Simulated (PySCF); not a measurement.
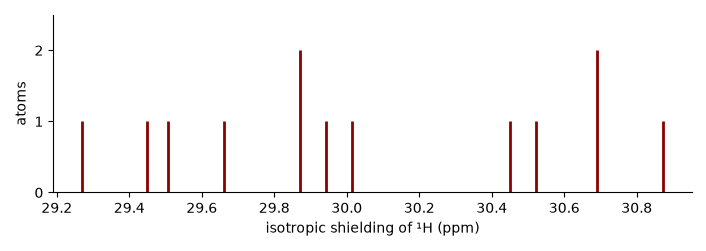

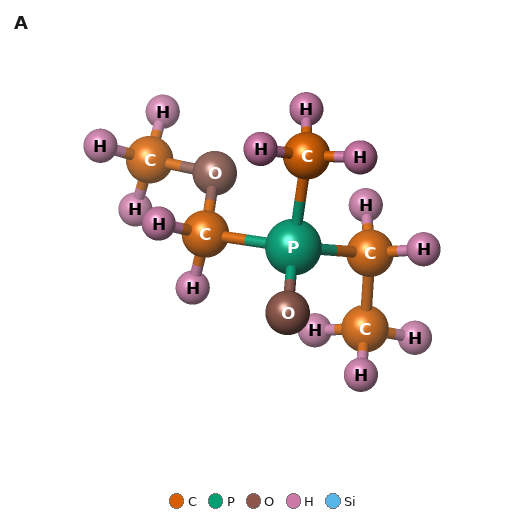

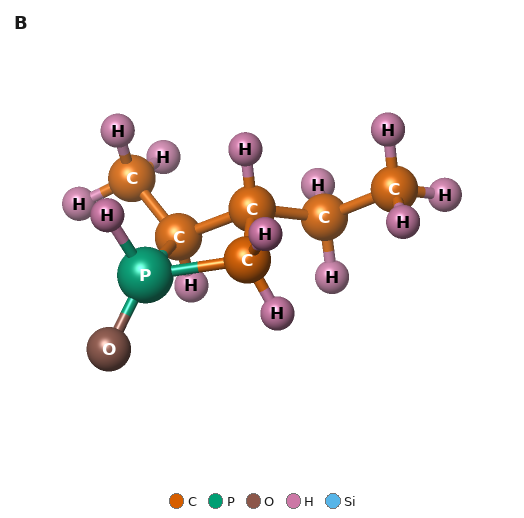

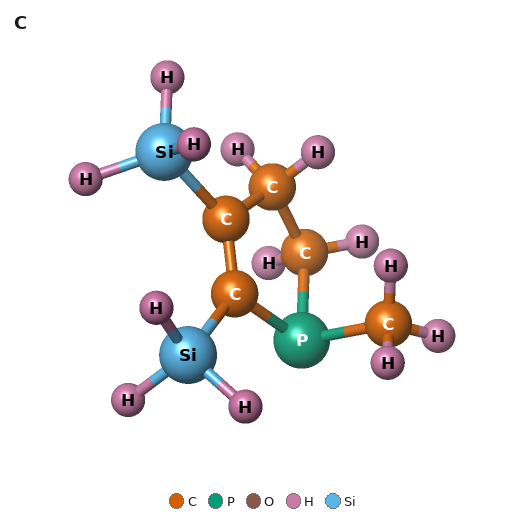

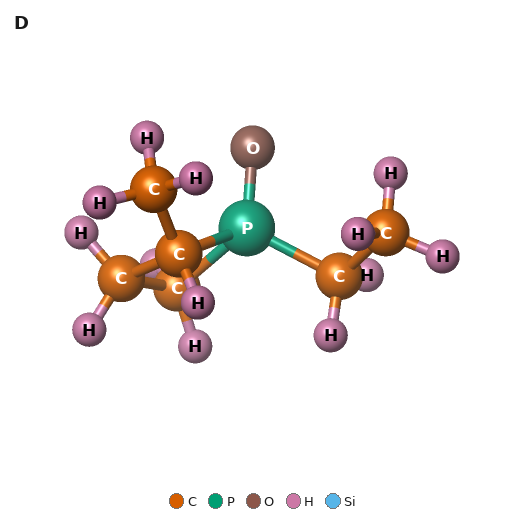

The sticks are computed shieldings of one of the molecules, for one fixed geometry (GFN2-xTB) with near-equal lines merged to their mean. Low shielding means a high chemical shift. Method: GIAO PBE0/pcSseg-1 NMR shielding, non-relativistic, gas phase (PySCF 2.14.0).

**Which molecule gives this pattern?**

D, `CC[P@@]1(=O)CC[C@@H]1C`. Its 13 H atoms give lines at 29.27, 29.45, 29.51, 29.66, 29.87 (2 atoms), 29.94, 30.02, 30.45, 30.52, 30.69 (2 atoms), 30.87 ppm.

The geometry is semi-empirical. Around P, Si such bond lengths and angles can be off by a tenth of an ångström or more and by several degrees, and values that hang on the shape move with them.

Run times: 4 timed runs behind this (PBE0/pcSseg-1 NMR shielding; inputs of 21 atoms) needed 99 s to 2.7 min of wall time each, on one thread (processor not recorded).
